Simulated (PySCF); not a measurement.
**C4H2N (1-cyano propargyl radical): levels of theory compared**

Aim: a comparison of 6 runs (UB3LYP/def2-SVP, UCAM-B3LYP/def2-SVP, UPBE/def2-SVP, UPBE0/def2-SVP, UTPSS/def2-SVP, UCCSD(T)/def2-SVP) of C4H2N (1-cyano propargyl radical). Input form: a Python script.

The results are computed with PySCF 2.14.0.

## (1) The system as given

C4H2N has 7 atoms, charge 0, and is taken as a doublet. As SMILES, `C#C[CH]C#N`. The coordinates come from a GFN2-xTB relaxation.

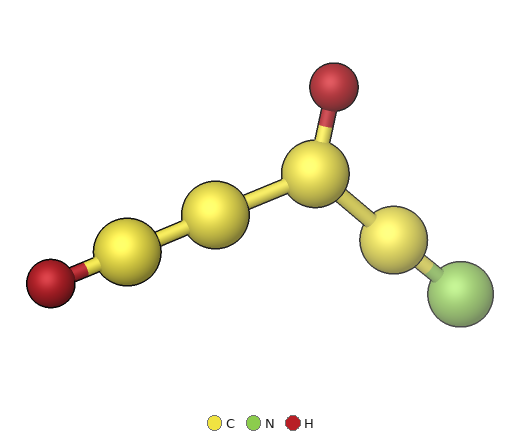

The structure, seen from a chosen angle (carbon yellow, nitrogen green, hydrogen red).

## (2) A single-point energy at UB3LYP/def2-SVP (run 1)

The input, run.py:

```python
from pyscf import gto, dft

mol = gto.Mole()
mol.atom = '''
C       -0.560860      -0.433640       1.767290
C       -0.003920      -0.226810       0.709740
C        0.617580       0.012820      -0.489780
C       -0.067240       0.517210      -1.575560
N       -0.622970       0.937090      -2.497130
H       -1.036270      -0.615870       2.684630
H        1.673680      -0.190800      -0.599190
'''
mol.verbose = 3
mol.basis = 'def2-svp'
mol.max_memory = 1860
mol.spin = 1
mol.build()

calc0 = dft.UKS(mol)
calc0.xc = 'b3lyp'
calc0.grids.level = 5
calc0.conv_tol = 1e-10
calc0.kernel()
if not calc0.converged:
    calc0 = calc0.newton().run(calc0.mo_coeff, calc0.mo_occ)

e_final = calc0.e_tot
print('E = %.10f Eh' % e_final)
```

Run with:

```
$ OMP_NUM_THREADS=1 python run.py
```

Log:

```text
WARN: HOMO -0.228977940288457 >= LUMO -0.22897794028846

converged SCF energy = -208.092035075196  <S^2> = 0.77421464  2S+1 = 2.0240698
E = -208.0920350752 Eh
```

Run time: 31 s. Hardware: 1 thread of Arm Neoverse V2, shared host; peak memory 0.45 GiB.

## (3) The energy at UCAM-B3LYP/def2-SVP (run 2)

The input, geometry.xyz:

```xyz
7
C4H2N
C     -0.560860    -0.433640     1.767290
C     -0.003920    -0.226810     0.709740
C      0.617580     0.012820    -0.489780
C     -0.067240     0.517210    -1.575560
N     -0.622970     0.937090    -2.497130
H     -1.036270    -0.615870     2.684630
H      1.673680    -0.190800    -0.599190
```

The input, input.py:

```python
from pyscf import gto, dft

molecule = gto.Mole()
molecule.atom = 'geometry.xyz'
molecule.basis = 'def2-svp'
molecule.verbose = 3
molecule.max_memory = 1860
molecule.spin = 1
molecule.build()

myscf = dft.UKS(molecule, xc='cam-b3lyp')
myscf.conv_tol = 1e-10
myscf.grids.level = 5
myscf.kernel()
if not myscf.converged:
    myscf = myscf.newton().run(myscf.mo_coeff, myscf.mo_occ)

e_tot = myscf.e_tot
print('E(%s) = %.9f' % ('CAM-B3LYP', e_tot))
```

Run with:

```
$ OMP_NUM_THREADS=1 python input.py
```

Log:

```text
WARN: HOMO -0.210927130703763 >= LUMO -0.210927130703764

converged SCF energy = -207.974531476325  <S^2> = 0.78916724  2S+1 = 2.038791
E(CAM-B3LYP) = -207.974531476
```

Run time: 41 s. Hardware: 1 thread of Arm Neoverse V2, shared host; peak memory 0.45 GiB.

Run 3 isn't shown in full; the table further down has it.

## (4) The energy at UPBE0/def2-SVP (run 4)

The input, input.py:

```python
from pyscf import gto, dft

system = gto.M(
    atom=[
    ('C', (-0.560860, -0.433640, 1.767290)),
    ('C', (-0.003920, -0.226810, 0.709740)),
    ('C', (0.617580, 0.012820, -0.489780)),
    ('C', (-0.067240, 0.517210, -1.575560)),
    ('N', (-0.622970, 0.937090, -2.497130)),
    ('H', (-1.036270, -0.615870, 2.684630)),
    ('H', (1.673680, -0.190800, -0.599190)),
],
    spin=1,
    verbose=4,
    max_memory=1860,
    charge=0,
    basis='def2-svp',
)

myscf = dft.UKS(system)
myscf.xc = 'pbe0'
myscf.grids.level = 5
myscf.conv_tol = 1e-10
myscf.kernel()
if not myscf.converged:
    myscf = myscf.newton().run(myscf.mo_coeff, myscf.mo_occ)

e_tot = myscf.e_tot
print('E(%s) = %.9f' % ('PBE0', e_tot))
```

Run with:

```
$ OMP_NUM_THREADS=1 python input.py
```

Log:

```text
PySCF version 2.14.0

[... 55 lines left out ...]
WARN: HOMO -0.226880594219702 >= LUMO -0.2268805942197
[... 70 lines left out ...]
converged SCF energy = -207.837588983842  <S^2> = 0.78319774  2S+1 = 2.0329267
E(PBE0) = -207.837588984
```

Wall time 34 s (1 thread of Arm Neoverse V2, shared host); peak memory 0.45 GiB.

Run 5 isn't shown in full; the table further down has it.

## (5) The energy at UCCSD(T)/def2-SVP (run 6)

The input, mol.xyz:

```xyz
7
C4H2N
C     -0.560860    -0.433640     1.767290
C     -0.003920    -0.226810     0.709740
C      0.617580     0.012820    -0.489780
C     -0.067240     0.517210    -1.575560
N     -0.622970     0.937090    -2.497130
H     -1.036270    -0.615870     2.684630
H      1.673680    -0.190800    -0.599190
```

The input, run.py:

```python
# 1-cyano propargyl radical
from pyscf import gto, cc

system = gto.Mole()
system.atom = 'mol.xyz'
system.charge = 0
system.spin = 1
system.max_memory = 1860
system.verbose = 3
system.basis = 'def2-svp'
system.build()

calc0 = system.UHF()
calc0.conv_tol = 1e-10
calc0.kernel()
if not calc0.converged:
    calc0 = calc0.newton().run(calc0.mo_coeff, calc0.mo_occ)

mycc = cc.CCSD(calc0, frozen=5)
mycc.kernel()
e_t = mycc.ccsd_t()
energy = mycc.e_tot + e_t
print('E = %.10f Eh' % energy)
```

Run with:

```
$ OMP_NUM_THREADS=1 python run.py
```

Log:

```text
converged SCF energy = -206.826545819541  <S^2> = 1.102517  2S+1 = 2.3259553
E(UCCSD) = -207.4733601358415  E_corr = -0.6468143163002954
UCCSD(T) correction = -0.0279433373790737
E = -207.5013034732 Eh
```

Run time: 2.1 min. Hardware: 1 thread of Arm Neoverse V2, shared host; peak memory 1.4 GiB.

## (6) Overview of the runs

```csv
run,level,integration grid,frozen core orbitals,energy (Eh),dipole moment (D) of the reference,HOMO energy (eV),LUMO energy (eV),wall time
1,UB3LYP/def2-SVP,5,–,-208.092035,3.64,-6.81,-3.95,31 s
2,UCAM-B3LYP/def2-SVP,5,–,-207.974531,3.67,-8.35,-2.60,41 s
3,UPBE/def2-SVP,5,–,-207.831894,3.56,-5.87,-4.68,29 s
4,UPBE0/def2-SVP,5,–,-207.837589,3.69,-7.18,-3.73,34 s
5,UTPSS/def2-SVP,5,–,-208.131972,3.61,-5.95,-4.47,71 s
6,UCCSD(T)/def2-SVP,–,5,-207.501303,3.74,-10.68,1.00,2.1 min
```

## (7) Summary of results

| quantity | value |
| --- | --- |
| run 6: total energy | -207.50130 Eh |
| run 6: dipole moment (Hartree–Fock density) | 3.74 D |
| run 6: HOMO energy (Hartree–Fock orbitals) (highest over α and β) | -10.68 eV |
| run 6: LUMO energy (Hartree–Fock orbitals) (lowest over α and β) | 1.00 eV |
| run 6: correlation energy (5 core orbitals frozen) | -674.8 mEh |
| run 6: (T) correction | -27.94 mEh |
| run 6: ⟨S²⟩ of the reference determinant | 1.103 |
| run 6: T1 diagnostic | 0.039 |

What this shows: Over runs 1, 2, 3, 4, 5 the dipole moment (its size) runs from 3.56 D (UPBE/def2-SVP) to 3.69 D (UPBE0/def2-SVP). Totals of different functionals can't be ranked against each other. Spin contamination of the reference: run 6 ⟨S²⟩ = 1.10. All runs together took 5.5 min, the longest 2.1 min.
